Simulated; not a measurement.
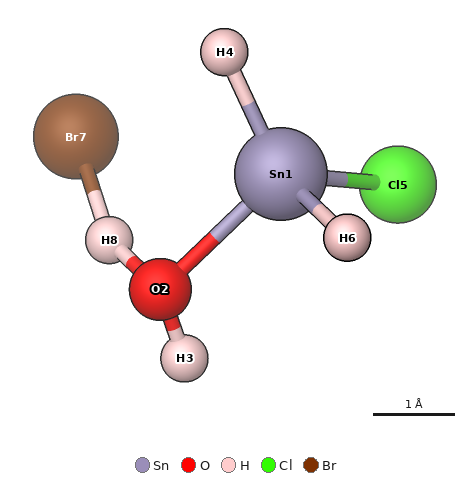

Figure 1. The starting structure (ball-and-stick view, seen at a tilt; atoms are numbered from 1 in the order of the input). Sticks mark near contacts.

**Molecular dynamics, with input and output: SnH₄BrClO (part 1 of 3)**

System: SnH₄BrClO.
Method: RKS PBE0/def2-SVP.

It belongs to a series of runs on one base structure; here: dynamics from the highest image of the converged band. Figures and captions count atoms from 1; the log counts them from 0 in places.

### Output
```
Engine: dft, aarch64-unknown-linux-gnu
Functional definition: PBE0
  parameter a = 0.25
  parameter kappa = 0.804
  parameter beta = 0.06672455060314922
  exchange = (1 - a)*pbe_x(kappa = kappa, mu = beta*pi^2/3) + a*exact_x
  correlation = pbe_c(beta = beta)
1225 factors; integrals over basis functions are off by at most 3.7e-4 eV
mean field evaluation 1: about -90481.9919 eV, gradient 4.2e1 eV
mean field evaluation 2: about -90476.0012 eV, gradient 7.1e1 eV
mean field evaluation 4: about -90485.3575 eV, gradient 3.0e0 eV
mean field evaluation 8: about -90485.4042 eV, gradient 1.5e-1 eV
mean field evaluation 16: about -90485.4043 eV, gradient 4.4e-5 eV
mean field -90485.40428478 eV, -3325.2772742557 hartree, gradient 4.4e-5 eV, S^2 0.000000; 0 other end points of the search recorded, 0 dependent functions left out
the calculation of the forces begins
reference -90485.40431390 eV, -3325.2772753259 hartree; 43, 43 occupied and 67, 67 virtual orbitals, 1225 factors
md step     0: t =     0.00 fs  T =   300.0 K  F+E_penalty+E_count = -90485.40428478 eV  E_kin = 0.232668 eV  conserved = -90485.17161678 eV  (26 SCF iters)
these checks for a lower state are left out or cut short: starts, cluster_reference, orbital_swaps, neighbouring_geometries, increment
1225 factors; integrals over basis functions are off by at most 3.7e-4 eV
mean field -90485.40339988 eV, -3325.2772417362 hartree, gradient 9.5e-6 eV, S^2 0.000000; 0 other end points of the search recorded, 0 dependent functions left out
the calculation of the forces begins
reference -90485.40342898 eV, -3325.2772428058 hartree; 43, 43 occupied and 67, 67 virtual orbitals, 1225 factors
md step     1: t =     0.50 fs  T =   298.9 K  F+E_penalty+E_count = -90485.40339988 eV  E_kin = 0.231785 eV  conserved = -90485.17161442 eV  (32 SCF iters)
[... from here on the SCF iterations and repeated set-up lines of each step are left out, up to the last step ...]
md step     2: t =     1.00 fs  T =   295.5 K  F+E_penalty+E_count = -90485.40078642 eV  E_kin = 0.229181 eV  conserved = -90485.17160585 eV  (32 SCF iters)
md step     3: t =     1.50 fs  T =   290.1 K  F+E_penalty+E_count = -90485.39659253 eV  E_kin = 0.225000 eV  conserved = -90485.17159258 eV  (32 SCF iters)
md step     4: t =     2.00 fs  T =   283.0 K  F+E_penalty+E_count = -90485.39104635 eV  E_kin = 0.219471 eV  conserved = -90485.17157579 eV  (32 SCF iters)
md step     5: t =     2.50 fs  T =   274.5 K  F+E_penalty+E_count = -90485.38443813 eV  E_kin = 0.212882 eV  conserved = -90485.17155635 eV  (32 SCF iters)
md step     6: t =     3.00 fs  T =   265.1 K  F+E_penalty+E_count = -90485.37710835 eV  E_kin = 0.205574 eV  conserved = -90485.17153390 eV  (32 SCF iters)
md step     7: t =     3.50 fs  T =   255.2 K  F+E_penalty+E_count = -90485.36943950 eV  E_kin = 0.197929 eV  conserved = -90485.17151008 eV  (32 SCF iters)
md step     8: t =     4.00 fs  T =   245.4 K  F+E_penalty+E_count = -90485.36183364 eV  E_kin = 0.190347 eV  conserved = -90485.17148675 eV  (32 SCF iters)
md step     9: t =     4.50 fs  T =   236.2 K  F+E_penalty+E_count = -90485.35467947 eV  E_kin = 0.183213 eV  conserved = -90485.17146664 eV  (25 SCF iters)
md step    10: t =     5.00 fs  T =   228.0 K  F+E_penalty+E_count = -90485.34830897 eV  E_kin = 0.176857 eV  conserved = -90485.17145235 eV  (25 SCF iters)
md step    11: t =     5.50 fs  T =   221.1 K  F+E_penalty+E_count = -90485.34295610 eV  E_kin = 0.171510 eV  conserved = -90485.17144569 eV  (25 SCF iters)
md step    12: t =     6.00 fs  T =   215.7 K  F+E_penalty+E_count = -90485.33872884 eV  E_kin = 0.167282 eV  conserved = -90485.17144695 eV  (25 SCF iters)
md step    13: t =     6.50 fs  T =   211.7 K  F+E_penalty+E_count = -90485.33560479 eV  E_kin = 0.164150 eV  conserved = -90485.17145521 eV  (25 SCF iters)
md step    14: t =     7.00 fs  T =   208.9 K  F+E_penalty+E_count = -90485.33344992 eV  E_kin = 0.161982 eV  conserved = -90485.17146798 eV  (32 SCF iters)
md step    15: t =     7.50 fs  T =   207.0 K  F+E_penalty+E_count = -90485.33205743 eV  E_kin = 0.160575 eV  conserved = -90485.17148261 eV  (32 SCF iters)
md step    16: t =     8.00 fs  T =   205.9 K  F+E_penalty+E_count = -90485.33119186 eV  E_kin = 0.159695 eV  conserved = -90485.17149679 eV  (32 SCF iters)
md step    17: t =     8.50 fs  T =   205.2 K  F+E_penalty+E_count = -90485.33062589 eV  E_kin = 0.159117 eV  conserved = -90485.17150882 eV  (27 SCF iters)
md step    18: t =     9.00 fs  T =   204.6 K  F+E_penalty+E_count = -90485.33016225 eV  E_kin = 0.158642 eV  conserved = -90485.17151976 eV  (32 SCF iters)
md step    19: t =     9.50 fs  T =   203.9 K  F+E_penalty+E_count = -90485.32963169 eV  E_kin = 0.158102 eV  conserved = -90485.17152988 eV  (32 SCF iters)
md step    20: t =    10.00 fs  T =   202.9 K  F+E_penalty+E_count = -90485.32888486 eV  E_kin = 0.157345 eV  conserved = -90485.17153999 eV  (32 SCF iters)
md step    21: t =    10.50 fs  T =   201.4 K  F+E_penalty+E_count = -90485.32778182 eV  E_kin = 0.156232 eV  conserved = -90485.17154942 eV  (32 SCF iters)
md step    22: t =    11.00 fs  T =   199.4 K  F+E_penalty+E_count = -90485.32619637 eV  E_kin = 0.154639 eV  conserved = -90485.17155704 eV  (32 SCF iters)
md step    23: t =    11.50 fs  T =   196.6 K  F+E_penalty+E_count = -90485.32403391 eV  E_kin = 0.152473 eV  conserved = -90485.17156079 eV  (32 SCF iters)
md step    24: t =    12.00 fs  T =   193.0 K  F+E_penalty+E_count = -90485.32126017 eV  E_kin = 0.149701 eV  conserved = -90485.17155934 eV  (32 SCF iters)
md step    25: t =    12.50 fs  T =   188.7 K  F+E_penalty+E_count = -90485.31792512 eV  E_kin = 0.146374 eV  conserved = -90485.17155161 eV  (32 SCF iters)
md step    26: t =    13.00 fs  T =   183.9 K  F+E_penalty+E_count = -90485.31417458 eV  E_kin = 0.142636 eV  conserved = -90485.17153828 eV  (32 SCF iters)
md step    27: t =    13.50 fs  T =   178.9 K  F+E_penalty+E_count = -90485.31023909 eV  E_kin = 0.138718 eV  conserved = -90485.17152117 eV  (32 SCF iters)
md step    28: t =    14.00 fs  T =   173.9 K  F+E_penalty+E_count = -90485.30640294 eV  E_kin = 0.134900 eV  conserved = -90485.17150307 eV  (25 SCF iters)
md step    29: t =    14.50 fs  T =   169.5 K  F+E_penalty+E_count = -90485.30295919 eV  E_kin = 0.131472 eV  conserved = -90485.17148688 eV  (25 SCF iters)
md step    30: t =    15.00 fs  T =   165.9 K  F+E_penalty+E_count = -90485.30016241 eV  E_kin = 0.128687 eV  conserved = -90485.17147565 eV  (25 SCF iters)
md step    31: t =    15.50 fs  T =   163.4 K  F+E_penalty+E_count = -90485.29818814 eV  E_kin = 0.126718 eV  conserved = -90485.17147062 eV  (25 SCF iters)
md step    32: t =    16.00 fs  T =   162.0 K  F+E_penalty+E_count = -90485.29711264 eV  E_kin = 0.125641 eV  conserved = -90485.17147185 eV  (25 SCF iters)
md step    33: t =    16.50 fs  T =   161.7 K  F+E_penalty+E_count = -90485.29691353 eV  E_kin = 0.125435 eV  conserved = -90485.17147849 eV  (25 SCF iters)
md step    34: t =    17.00 fs  T =   162.5 K  F+E_penalty+E_count = -90485.29748681 eV  E_kin = 0.125998 eV  conserved = -90485.17148844 eV  (25 SCF iters)
md step    35: t =    17.50 fs  T =   164.0 K  F+E_penalty+E_count = -90485.29867315 eV  E_kin = 0.127173 eV  conserved = -90485.17150051 eV  (25 SCF iters)
md step    36: t =    18.00 fs  T =   166.0 K  F+E_penalty+E_count = -90485.30027856 eV  E_kin = 0.128765 eV  conserved = -90485.17151398 eV  (27 SCF iters)
md step    37: t =    18.50 fs  T =   168.3 K  F+E_penalty+E_count = -90485.30208817 eV  E_kin = 0.130560 eV  conserved = -90485.17152835 eV  (25 SCF iters)
md step    38: t =    19.00 fs  T =   170.6 K  F+E_penalty+E_count = -90485.30387739 eV  E_kin = 0.132335 eV  conserved = -90485.17154262 eV  (25 SCF iters)
md step    39: t =    19.50 fs  T =   172.6 K  F+E_penalty+E_count = -90485.30542888 eV  E_kin = 0.133874 eV  conserved = -90485.17155488 eV  (25 SCF iters)
md step    40: t =    20.00 fs  T =   174.1 K  F+E_penalty+E_count = -90485.30656029 eV  E_kin = 0.134997 eV  conserved = -90485.17156328 eV  (25 SCF iters)
md step    41: t =    20.50 fs  T =   174.8 K  F+E_penalty+E_count = -90485.30715458 eV  E_kin = 0.135588 eV  conserved = -90485.17156622 eV  (25 SCF iters)
md step    42: t =    21.00 fs  T =   174.9 K  F+E_penalty+E_count = -90485.30718175 eV  E_kin = 0.135618 eV  conserved = -90485.17156399 eV  (25 SCF iters)
md step    43: t =    21.50 fs  T =   174.2 K  F+E_penalty+E_count = -90485.30669589 eV  E_kin = 0.135138 eV  conserved = -90485.17155822 eV  (25 SCF iters)
md step    44: t =    22.00 fs  T =   173.1 K  F+E_penalty+E_count = -90485.30580600 eV  E_kin = 0.134254 eV  conserved = -90485.17155195 eV  (25 SCF iters)
md step    45: t =    22.50 fs  T =   171.6 K  F+E_penalty+E_count = -90485.30462658 eV  E_kin = 0.133078 eV  conserved = -90485.17154841 eV  (25 SCF iters)
md step    46: t =    23.00 fs  T =   169.8 K  F+E_penalty+E_count = -90485.30322551 eV  E_kin = 0.131675 eV  conserved = -90485.17155003 eV  (25 SCF iters)
md step    47: t =    23.50 fs  T =   167.7 K  F+E_penalty+E_count = -90485.30158728 eV  E_kin = 0.130030 eV  conserved = -90485.17155696 eV  (25 SCF iters)
md step    48: t =    24.00 fs  T =   165.1 K  F+E_penalty+E_count = -90485.29960780 eV  E_kin = 0.128040 eV  conserved = -90485.17156775 eV  (32 SCF iters)
md step    49: t =    24.50 fs  T =   161.9 K  F+E_penalty+E_count = -90485.29712227 eV  E_kin = 0.125543 eV  conserved = -90485.17157897 eV  (32 SCF iters)
md step    50: t =    25.00 fs  T =   157.8 K  F+E_penalty+E_count = -90485.29396229 eV  E_kin = 0.122376 eV  conserved = -90485.17158620 eV  (31 SCF iters)
md step    51: t =    25.50 fs  T =   152.7 K  F+E_penalty+E_count = -90485.29002636 eV  E_kin = 0.118441 eV  conserved = -90485.17158546 eV  (31 SCF iters)
md step    52: t =    26.00 fs  T =   146.7 K  F+E_penalty+E_count = -90485.28534413 eV  E_kin = 0.113770 eV  conserved = -90485.17157426 eV  (31 SCF iters)
md step    53: t =    26.50 fs  T =   140.0 K  F+E_penalty+E_count = -90485.28011754 eV  E_kin = 0.108566 eV  conserved = -90485.17155173 eV  (31 SCF iters)
md step    54: t =    27.00 fs  T =   133.1 K  F+E_penalty+E_count = -90485.27473056 eV  E_kin = 0.103211 eV  conserved = -90485.17151937 eV  (25 SCF iters)
md step    55: t =    27.50 fs  T =   126.7 K  F+E_penalty+E_count = -90485.26972326 eV  E_kin = 0.098243 eV  conserved = -90485.17148065 eV  (25 SCF iters)
md step    56: t =    28.00 fs  T =   121.6 K  F+E_penalty+E_count = -90485.26573215 eV  E_kin = 0.094291 eV  conserved = -90485.17144134 eV  (25 SCF iters)
md step    57: t =    28.50 fs  T =   118.6 K  F+E_penalty+E_count = -90485.26339581 eV  E_kin = 0.091986 eV  conserved = -90485.17140936 eV  (27 SCF iters)
md step    58: t =    29.00 fs  T =   118.4 K  F+E_penalty+E_count = -90485.26322938 eV  E_kin = 0.091836 eV  conserved = -90485.17139334 eV  (24 SCF iters)
md step    59: t =    29.50 fs  T =   121.3 K  F+E_penalty+E_count = -90485.26548732 eV  E_kin = 0.094086 eV  conserved = -90485.17140085 eV  (24 SCF iters)
md step    60: t =    30.00 fs  T =   127.2 K  F+E_penalty+E_count = -90485.27005127 eV  E_kin = 0.098617 eV  conserved = -90485.17143424 eV  (24 SCF iters)
md step    61: t =    30.50 fs  T =   135.3 K  F+E_penalty+E_count = -90485.27639516 eV  E_kin = 0.104906 eV  conserved = -90485.17148922 eV  (24 SCF iters)
md step    62: t =    31.00 fs  T =   144.5 K  F+E_penalty+E_count = -90485.28365463 eV  E_kin = 0.112100 eV  conserved = -90485.17155478 eV  (24 SCF iters)
md step    63: t =    31.50 fs  T =   153.7 K  F+E_penalty+E_count = -90485.29079189 eV  E_kin = 0.119174 eV  conserved = -90485.17161759 eV  (31 SCF iters)
md step    64: t =    32.00 fs  T =   161.3 K  F+E_penalty+E_count = -90485.29680084 eV  E_kin = 0.125136 eV  conserved = -90485.17166533 eV  (31 SCF iters)
md step    65: t =    32.50 fs  T =   166.6 K  F+E_penalty+E_count = -90485.30089388 eV  E_kin = 0.129203 eV  conserved = -90485.17169097 eV  (31 SCF iters)
md step    66: t =    33.00 fs  T =   168.8 K  F+E_penalty+E_count = -90485.30262174 eV  E_kin = 0.130930 eV  conserved = -90485.17169181 eV  (32 SCF iters)
md step    67: t =    33.50 fs  T =   167.9 K  F+E_penalty+E_count = -90485.30192000 eV  E_kin = 0.130250 eV  conserved = -90485.17166972 eV  (32 SCF iters)
md step    68: t =    34.00 fs  T =   164.3 K  F+E_penalty+E_count = -90485.29908753 eV  E_kin = 0.127458 eV  conserved = -90485.17162949 eV  (32 SCF iters)
md step    69: t =    34.50 fs  T =   158.8 K  F+E_penalty+E_count = -90485.29471510 eV  E_kin = 0.123137 eV  conserved = -90485.17157818 eV  (32 SCF iters)
md step    70: t =    35.00 fs  T =   152.2 K  F+E_penalty+E_count = -90485.28957731 eV  E_kin = 0.118053 eV  conserved = -90485.17152407 eV  (32 SCF iters)
md step    71: t =    35.50 fs  T =   145.7 K  F+E_penalty+E_count = -90485.28450392 eV  E_kin = 0.113029 eV  conserved = -90485.17147517 eV  (25 SCF iters)
md step    72: t =    36.00 fs  T =   140.3 K  F+E_penalty+E_count = -90485.28025298 eV  E_kin = 0.108815 eV  conserved = -90485.17143769 eV  (24 SCF iters)
md step    73: t =    36.50 fs  T =   136.7 K  F+E_penalty+E_count = -90485.27741210 eV  E_kin = 0.105998 eV  conserved = -90485.17141439 eV  (24 SCF iters)
md step    74: t =    37.00 fs  T =   135.3 K  F+E_penalty+E_count = -90485.27635055 eV  E_kin = 0.104945 eV  conserved = -90485.17140505 eV  (24 SCF iters)
md step    75: t =    37.50 fs  T =   136.4 K  F+E_penalty+E_count = -90485.27722362 eV  E_kin = 0.105817 eV  conserved = -90485.17140652 eV  (24 SCF iters)
md step    76: t =    38.00 fs  T =   140.0 K  F+E_penalty+E_count = -90485.28001564 eV  E_kin = 0.108600 eV  conserved = -90485.17141546 eV  (24 SCF iters)
md step    77: t =    38.50 fs  T =   145.9 K  F+E_penalty+E_count = -90485.28458974 eV  E_kin = 0.113160 eV  conserved = -90485.17142968 eV  (27 SCF iters)
md step    78: t =    39.00 fs  T =   153.8 K  F+E_penalty+E_count = -90485.29072109 eV  E_kin = 0.119272 eV  conserved = -90485.17144867 eV  (24 SCF iters)
md step    79: t =    39.50 fs  T =   163.3 K  F+E_penalty+E_count = -90485.29810530 eV  E_kin = 0.126632 eV  conserved = -90485.17147293 eV  (25 SCF iters)
md step    80: t =    40.00 fs  T =   173.9 K  F+E_penalty+E_count = -90485.30635161 eV  E_kin = 0.134849 eV  conserved = -90485.17150266 eV  (25 SCF iters)
md step    81: t =    40.50 fs  T =   185.0 K  F+E_penalty+E_count = -90485.31498142 eV  E_kin = 0.143445 eV  conserved = -90485.17153652 eV  (25 SCF iters)
md step    82: t =    41.00 fs  T =   195.8 K  F+E_penalty+E_count = -90485.32345069 eV  E_kin = 0.151880 eV  conserved = -90485.17157096 eV  (32 SCF iters)
md step    83: t =    41.50 fs  T =   205.8 K  F+E_penalty+E_count = -90485.33120504 eV  E_kin = 0.159604 eV  conserved = -90485.17160104 eV  (32 SCF iters)
md step    84: t =    42.00 fs  T =   214.2 K  F+E_penalty+E_count = -90485.33775834 eV  E_kin = 0.166137 eV  conserved = -90485.17162162 eV  (32 SCF iters)
md step    85: t =    42.50 fs  T =   220.7 K  F+E_penalty+E_count = -90485.34277318 eV  E_kin = 0.171144 eV  conserved = -90485.17162938 eV  (32 SCF iters)
md step    86: t =    43.00 fs  T =   225.0 K  F+E_penalty+E_count = -90485.34611356 eV  E_kin = 0.174489 eV  conserved = -90485.17162423 eV  (32 SCF iters)
md step    87: t =    43.50 fs  T =   227.2 K  F+E_penalty+E_count = -90485.34784659 eV  E_kin = 0.176237 eV  conserved = -90485.17160984 eV  (32 SCF iters)
md step    88: t =    44.00 fs  T =   227.7 K  F+E_penalty+E_count = -90485.34818780 eV  E_kin = 0.176596 eV  conserved = -90485.17159175 eV  (32 SCF iters)
md step    89: t =    44.50 fs  T =   226.7 K  F+E_penalty+E_count = -90485.34741292 eV  E_kin = 0.175837 eV  conserved = -90485.17157597 eV  (32 SCF iters)
md step    90: t =    45.00 fs  T =   224.6 K  F+E_penalty+E_count = -90485.34577102 eV  E_kin = 0.174206 eV  conserved = -90485.17156543 eV  (32 SCF iters)
md step    91: t =    45.50 fs  T =   221.6 K  F+E_penalty+E_count = -90485.34344021 eV  E_kin = 0.171881 eV  conserved = -90485.17155912 eV  (25 SCF iters)
md step    92: t =    46.00 fs  T =   217.9 K  F+E_penalty+E_count = -90485.34054043 eV  E_kin = 0.168987 eV  conserved = -90485.17155296 eV  (25 SCF iters)
md step    93: t =    46.50 fs  T =   213.6 K  F+E_penalty+E_count = -90485.33718972 eV  E_kin = 0.165647 eV  conserved = -90485.17154295 eV  (25 SCF iters)
md step    94: t =    47.00 fs  T =   208.9 K  F+E_penalty+E_count = -90485.33356542 eV  E_kin = 0.162039 eV  conserved = -90485.17152685 eV  (25 SCF iters)
md step    95: t =    47.50 fs  T =   204.3 K  F+E_penalty+E_count = -90485.32993659 eV  E_kin = 0.158431 eV  conserved = -90485.17150593 eV  (25 SCF iters)
md step    96: t =    48.00 fs  T =   200.1 K  F+E_penalty+E_count = -90485.32664676 eV  E_kin = 0.155163 eV  conserved = -90485.17148374 eV  (25 SCF iters)
md step    97: t =    48.50 fs  T =   196.7 K  F+E_penalty+E_count = -90485.32405593 eV  E_kin = 0.152591 eV  conserved = -90485.17146527 eV  (27 SCF iters)
md step    98: t =    49.00 fs  T =   194.7 K  F+E_penalty+E_count = -90485.32246322 eV  E_kin = 0.151009 eV  conserved = -90485.17145459 eV  (25 SCF iters)
md step    99: t =    49.50 fs  T =   194.2 K  F+E_penalty+E_count = -90485.32204074 eV  E_kin = 0.150587 eV  conserved = -90485.17145393 eV  (25 SCF iters)
md step   100: t =    50.00 fs  T =   195.1 K  F+E_penalty+E_count = -90485.32279959 eV  E_kin = 0.151337 eV  conserved = -90485.17146270 eV  (24 SCF iters)
md step   101: t =    50.50 fs  T =   197.4 K  F+E_penalty+E_count = -90485.32459761 eV  E_kin = 0.153119 eV  conserved = -90485.17147823 eV  (24 SCF iters)
md step   102: t =    51.00 fs  T =   200.7 K  F+E_penalty+E_count = -90485.32718167 eV  E_kin = 0.155685 eV  conserved = -90485.17149685 eV  (24 SCF iters)
md step   103: t =    51.50 fs  T =   204.7 K  F+E_penalty+E_count = -90485.33024598 eV  E_kin = 0.158731 eV  conserved = -90485.17151530 eV  (25 SCF iters)
md step   104: t =    52.00 fs  T =   208.8 K  F+E_penalty+E_count = -90485.33348415 eV  E_kin = 0.161952 eV  conserved = -90485.17153187 eV  (24 SCF iters)
md step   105: t =    52.50 fs  T =   212.8 K  F+E_penalty+E_count = -90485.33661787 eV  E_kin = 0.165071 eV  conserved = -90485.17154652 eV  (24 SCF iters)
md step   106: t =    53.00 fs  T =   216.4 K  F+E_penalty+E_count = -90485.33940064 eV  E_kin = 0.167841 eV  conserved = -90485.17155981 eV  (25 SCF iters)
md step   107: t =    53.50 fs  T =   219.2 K  F+E_penalty+E_count = -90485.34161118 eV  E_kin = 0.170040 eV  conserved = -90485.17157149 eV  (25 SCF iters)
md step   108: t =    54.00 fs  T =   221.1 K  F+E_penalty+E_count = -90485.34305844 eV  E_kin = 0.171478 eV  conserved = -90485.17157996 eV  (25 SCF iters)
md step   109: t =    54.50 fs  T =   221.8 K  F+E_penalty+E_count = -90485.34360997 eV  E_kin = 0.172028 eV  conserved = -90485.17158175 eV  (25 SCF iters)
md step   110: t =    55.00 fs  T =   221.3 K  F+E_penalty+E_count = -90485.34324017 eV  E_kin = 0.171666 eV  conserved = -90485.17157423 eV  (25 SCF iters)
md step   111: t =    55.50 fs  T =   219.9 K  F+E_penalty+E_count = -90485.34206960 eV  E_kin = 0.170513 eV  conserved = -90485.17155705 eV  (25 SCF iters)
md step   112: t =    56.00 fs  T =   217.7 K  F+E_penalty+E_count = -90485.34036845 eV  E_kin = 0.168835 eV  conserved = -90485.17153320 eV  (25 SCF iters)
md step   113: t =    56.50 fs  T =   215.3 K  F+E_penalty+E_count = -90485.33850961 eV  E_kin = 0.167001 eV  conserved = -90485.17150822 eV  (25 SCF iters)
```

The PBE0/def2-SVP dynamics run behind this (8 atoms in its input) took 7.2 min of wall time on 4 threads of Arm Neoverse V1, with a peak memory of 0.3 GiB. Command: `dft run input.yaml --threads 4 --pin off --max-ram 5120MiB --backend cpu --events-out ev --progress --plain --runs-dir out`. The host was shared, so the time is rough. The program was a development build.
